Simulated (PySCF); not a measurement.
**C3H8S2: NMR shielding calculation**

The run: NMR shielding calculation of C3H8S2 (1,2-propanedithiol). Method and program: GIAO PBE0/pcSseg-1 NMR shielding, non-relativistic, IEF-PCM water (PySCF 2.14.0).

The geometry comes from this level: GFN2-xTB, MD frame at 7200 fs, 500 K. Figures and captions count atoms from 1; the log counts them from 0 in places.

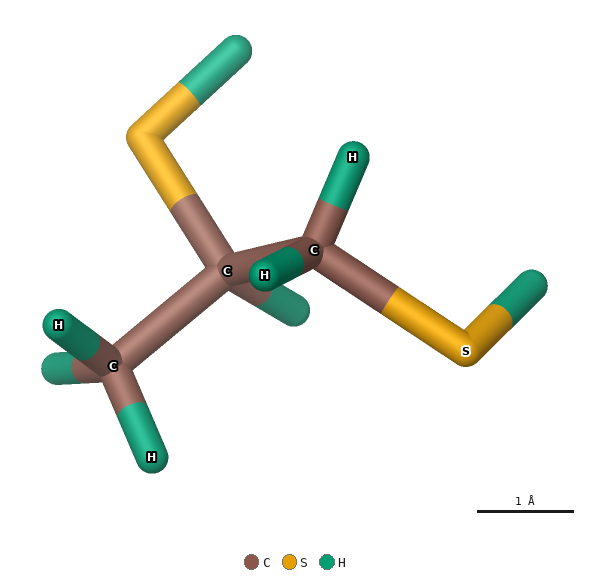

The structure as given in the input (stick view, seen at a tilt).

## Input
```
{"job": {"kind": "nmr", "xc": "PBE0", "basis": "pcSseg-1", "pop": false, "solvent": "water"}, "charge": 0, "multiplicity": 1}
C     -2.919159     0.677367     1.125095
C     -2.475212     2.150690     0.909017
S     -2.207932     2.617865     2.606783
C     -1.328083     2.390405    -0.132210
S     -1.846280     2.849135    -1.903408
H     -3.704541     0.648726     1.905652
H     -3.049567     0.192268     0.070861
H     -1.966703     0.163103     1.408346
H     -3.316345     2.713368     0.482528
H     -1.855803     3.912407     2.513178
H     -0.759635     1.510208    -0.284061
H     -0.688579     3.199168     0.089194
H     -2.209515     4.109213    -1.621137
```

The first line tells a small driver script what to run in PySCF; the rest is the geometry in Å.

Hardware: 1 CPU thread, shared host.

Run as:
```bash
OMP_NUM_THREADS=1 python <driver script> task.json out
```

## Output
```
coarse grid: 11472 points
cycle   1  E = -914.9652070917  dE =  2.378e-01  |g| = 2.490e-01  |ddm| = 3.119e+00
cycle   2  E = -914.9716770338  dE = -6.470e-03  |g| = 2.242e-01  |ddm| = 5.474e-01
cycle   3  E = -914.9845053085  dE = -1.283e-02  |g| = 3.167e-02  |ddm| = 2.276e-01
cycle   4  E = -914.9847116563  dE = -2.063e-04  |g| = 1.272e-02  |ddm| = 3.802e-02
cycle   5  E = -914.9847492360  dE = -3.758e-05  |g| = 2.296e-03  |ddm| = 1.432e-02
cycle   6  E = -914.9847502345  dE = -9.985e-07  |g| = 9.451e-04  |ddm| = 2.619e-03
final grid: 100096 points
cycle   7  E = -915.0197777230  dE = -2.059e-05  |g| = 8.487e-03  |ddm| = 2.368e-02
cycle   8  E = -915.0197640528  dE =  1.367e-05  |g| = 1.112e-02  |ddm| = 1.780e-02
cycle   9  E = -915.0197955503  dE = -3.150e-05  |g| = 7.105e-04  |ddm| = 1.041e-02
cycle  10  E = -915.0197956749  dE = -1.246e-07  |g| = 1.274e-04  |ddm| = 7.949e-04
cycle  11  E = -915.0197956783  dE = -3.423e-09  |g| = 5.060e-05  |ddm| = 1.304e-04
cycle  12  E = -915.0197956789  dE = -6.012e-10  |g| = 8.668e-06  |ddm| = 4.646e-05
```

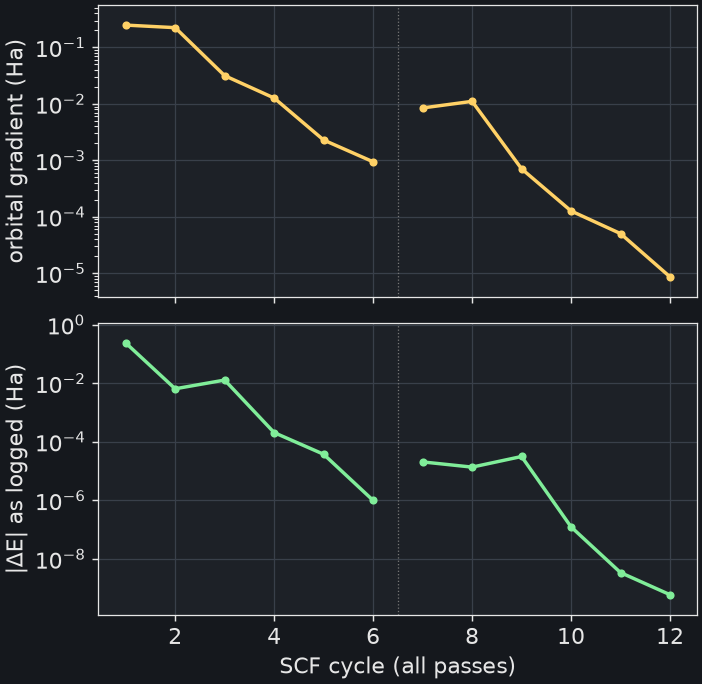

Convergence of the self-consistent field: orbital gradient and size of the energy change against the SCF cycle. The dotted line marks the change from a coarse to the final integration grid. The first 6 cycles use a coarse grid, the final grid takes over at cycle 7, and the field converges after 12 cycles in all.

```
converged SCF energy = -915.0197956789

GIAO shielding tensors (ppm)
atom      isotropic    diamagn.    paramagn.     s11        s22        s33       span
  0 C      155.831     256.531    -100.699    135.636    147.883    183.975     48.340
  1 C      143.497     244.120    -100.623    121.521    146.927    162.042     40.521
  2 S      582.502    1054.949    -472.448    420.927    509.626    816.952    396.026
  3 C      145.666     249.805    -104.139    109.819    151.285    175.894     66.075
  4 S      567.065    1055.618    -488.553    368.230    530.753    802.211    433.981
  5 H       29.138      29.864      -0.726     24.084     27.738     35.591     11.507
  6 H       27.885      28.652      -0.768     23.096     26.686     33.872     10.776
  7 H       29.596      31.005      -1.409     26.739     28.130     33.919      7.180
  8 H       28.463      29.794      -1.331     22.819     29.344     33.225     10.406
  9 H       28.452      29.188      -0.736     20.651     25.919     38.785     18.134
 10 H       30.049      32.421      -2.373     24.064     31.194     34.887     10.822
 11 H       29.063      33.599      -4.536     20.778     31.773     34.638     13.860
 12 H       28.695      29.400      -0.706     21.586     26.895     37.604     16.019
```

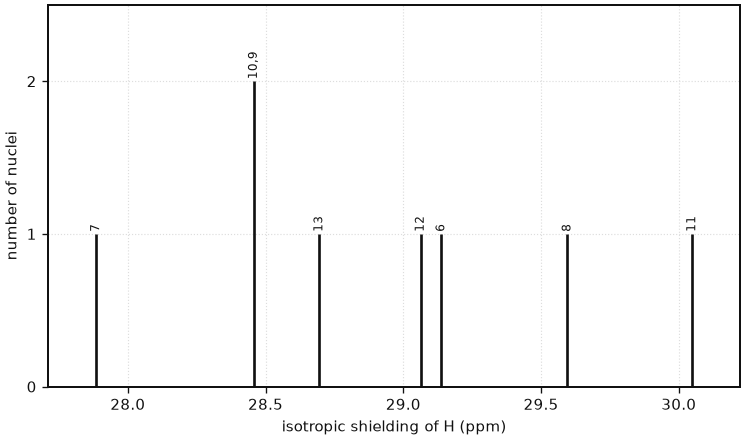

Isotropic shieldings of the hydrogen nuclei in this fixed geometry, labelled by atom number; shielding grows to the right, so chemical shift grows to the left. The least shielded is H7 (27.9 ppm), the most shielded H11 (30.0 ppm).

## Key numbers

```json
{"quantity": "outcome", "value": "converged"}
{"quantity": "total energy", "value": "−915.019796 hartree"}
{"quantity": "HOMO", "value": "−6.95 eV"}
{"quantity": "LUMO", "value": "0.46 eV"}
{"quantity": "dipole moment", "value": "1.52 D"}
{"quantity": "isotropic shielding, C", "value": "143.5 to 155.8 ppm"}
{"quantity": "isotropic shielding, S", "value": "567.1 to 582.5 ppm"}
{"quantity": "isotropic shielding, H", "value": "27.9 to 30.0 ppm"}
{"quantity": "wall time", "value": "12 s"}
{"quantity": "peak memory", "value": "0.82 GiB"}
```

Hardware used: one thread of Intel Xeon at 2.6 GHz. The machine was shared with other jobs.
